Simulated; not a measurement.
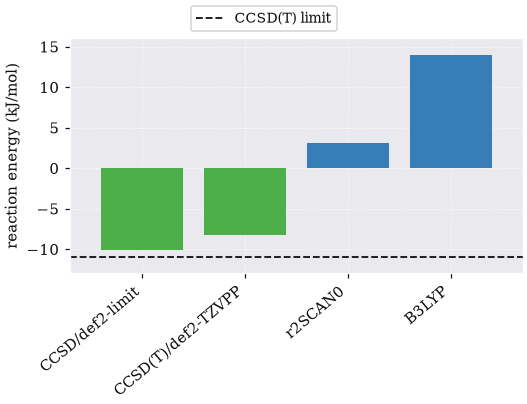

Electronic reaction energy of CH₃AlFN (F[CH]1[NH][AlH]1) + CH₄ (C) → C₂H₆AlN (C[CH]1[NH][AlH]1) + HF (F) (SMILES in brackets) at several levels (functionals in def2-TZVPP unless a basis is named), isolated molecules at PBE0-D4 triple-zeta geometries, minima by their frequencies, no zero-point or thermal terms. The line is frozen-core CCSD(T) at the basis limit (MP2 extrapolated from triple and quadruple zeta, plus CCSD(T) less MP2 in a smaller set). The distance of CCSD(T)/def2-TZVPP to the limit includes basis error.

Question: What do zero-point energy and temperature add?

Answer: Zero-point change −0.6 kJ/mol; at 298.15 K and 1 bar the CCSD(T) limit plus thermal terms gives an enthalpy of reaction of −10.6 and a free energy of −10.8 kJ/mol (harmonic PBE0-D4 modes, ideal gas).

Question: What range do the values span, the line included?

Answer: From −11.0 kJ/mol (CCSD(T) limit) to 14.0 kJ/mol (B3LYP).
